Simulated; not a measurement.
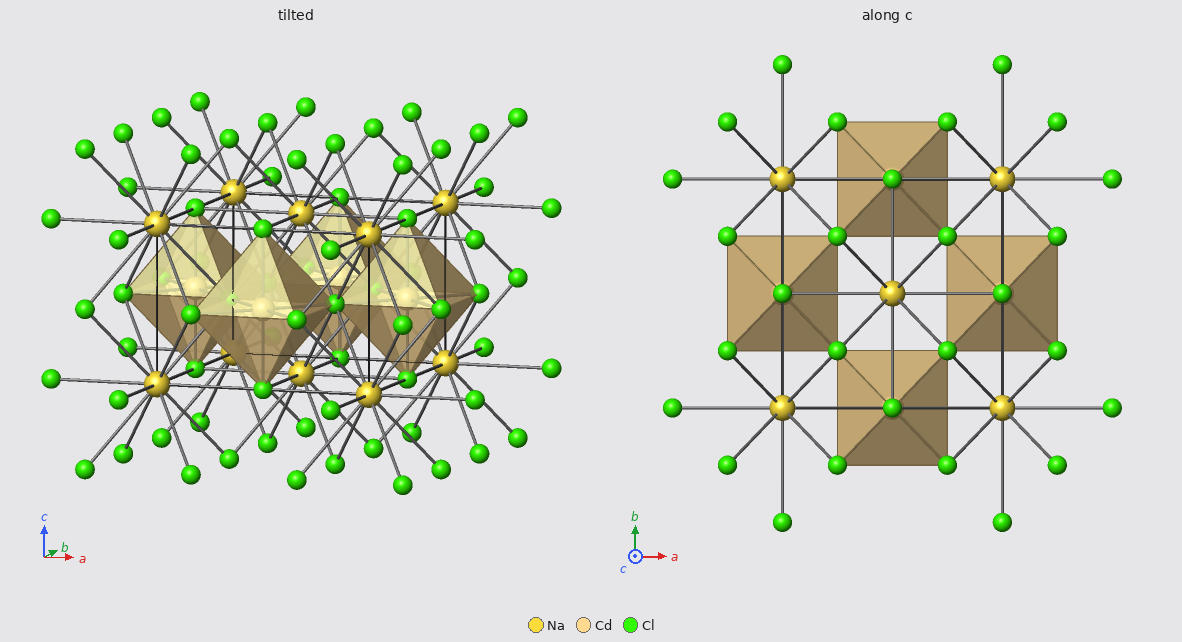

Polyhedral representation of a periodic structure, projected slightly off an axis and along the c axis. The parallelepiped is the conventional unit cell. Some neighbours outside the box are added.

NaCdCl$_{3}$, space group Cmmm (No. 65), a = 7.162 Å, b = 7.454 Å, c = 5.167 Å, α = 90.00°, β = 90.00°, γ = 90.00°. The model was built from a structure type filled with these elements by a generator (whether the compound takes this form wasn't checked). The cell was then strained or its atoms displaced on purpose. It was the input of a calculation with the program.

This one geometry was computed with an electronic-structure code (DFT, plane waves, PAW) at three levels of theory: HSE06, r2SCAN and PBE. It was relaxed with r2SCAN and then strained.

Q: How does the band gap change with the level of theory?

A: PBE: a gap of 1.87 eV, indirect; r2SCAN: a gap of 2.57 eV, indirect; HSE06: a gap of 3.24 eV, indirect.

Q: Collect the results in a table.

A:
| level | cutoff (eV) | k-mesh of the run's cell | gap (eV) | pressure (GPa) |
| --- | --- | --- | --- | --- |
| HSE06 | 420 | 4×4×4 | 3.24 | 0.4 |
| r2SCAN | 500 | 6×6×6 | 2.57 | 0.0 |
| PBE | 420 | 6×6×6 | 1.87 | 1.0 |

Gaps are taken on the k-mesh, the band path or extra points of each run.

Wall times with 5 atoms in the input: PBE single point, 6.2 s; r2SCAN single point, 16 s; HSE06 single point, 97 s. They ran on 2 threads (processor not recorded). Launch command: `dft run input.yaml --threads 2 --pin off --max-ram 2211MiB --backend cpu --events-out ev --progress --plain --runs-dir out`. The times give a sense of scale, and aren't a controlled comparison. The program was a development build.
